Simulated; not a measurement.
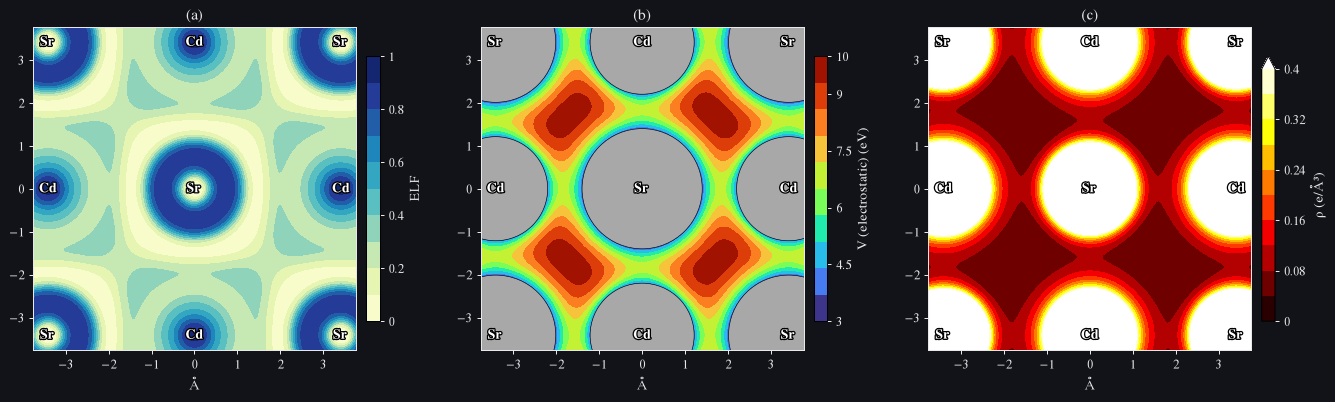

SrCd. (a) electron localisation function; (b) electrostatic potential energy of an electron; (c) valence electron density on the (010) plane of the conventional cell. Grey discs cover the atomic cores in the potential map.

Space group Fm-3m; a hypothetical structure, generated by program.

Computed with DFT PBE, scalar-relativistic, plane waves, PAW.

The calculation's input:

```
crystal:
  lattice:
    - [0.0, 3.4127838145, 3.4127838145]
    - [3.4127838145, 0.0, 3.4127838145]
    - [3.4127838145, 3.4127838145, 0.0]
  atoms:
    - { symbol: Sr, position: [0.0, 0.0, 0.0] }
    - { symbol: Cd, position: [0.5, 0.5, 0.5] }
basis:
  ecutwfc: 420
kpoints:
  mp_grid: { grid: [14, 14, 14] }
hamiltonian:
  xc: pbe
scf:
  occupations: { method: gaussian, width: 0.1 }
output:
  forces: true
  stress: true
  eigenvalues: true
  write_density: true
  write_potential: true
  elf: true
  volumetric_format: npy
relax:
  adjacent_minimum: "off"
  f_tol: 0.01
  max_steps: 80
  cell: { stress_tol: 0.05 }
```

Launched as:

```sh
dft run input.yaml --threads 1 --pin off --max-ram 2048MiB --backend cpu --events-out ev --progress --plain --runs-dir out
```

Below, planes, directions and counts refer to the conventional cell (a = 6.83 Å, b = 6.83 Å, c = 6.83 Å, α = 90.00°, β = 90.00°, γ = 90.00°).

The fields are those of the relaxed geometry.

Question: What does the map show?

Answer: The plane passes through Sr and Cd nuclei.
Sr–Cd (3.41 Å): ρ at the midpoint is about 0.09 e/Å³; the ELF is about 0.15 at the midpoint; no localised pair shows between them.
Between the atoms the lowest density in this plane is 0.04 e/Å³.
The features right at Sr and Cd lie inside the PAW spheres, where the map follows smoothed inner orbitals and isn't to be read closely.
Outside the cores the potential energy rises away from the atoms and is highest about 2.4 Å from the nearest atoms; its zero is arbitrary.

Question: Metal or insulator at this level of theory?

Answer: It is gapless in this calculation (a metal or semimetal).

The PBE cell relaxation behind this (2 atoms in its input) took 19 s (wall time) on one thread of Arm Neoverse V2, with a peak memory of 0.44 GiB. The host was shared, and the program was a development build.
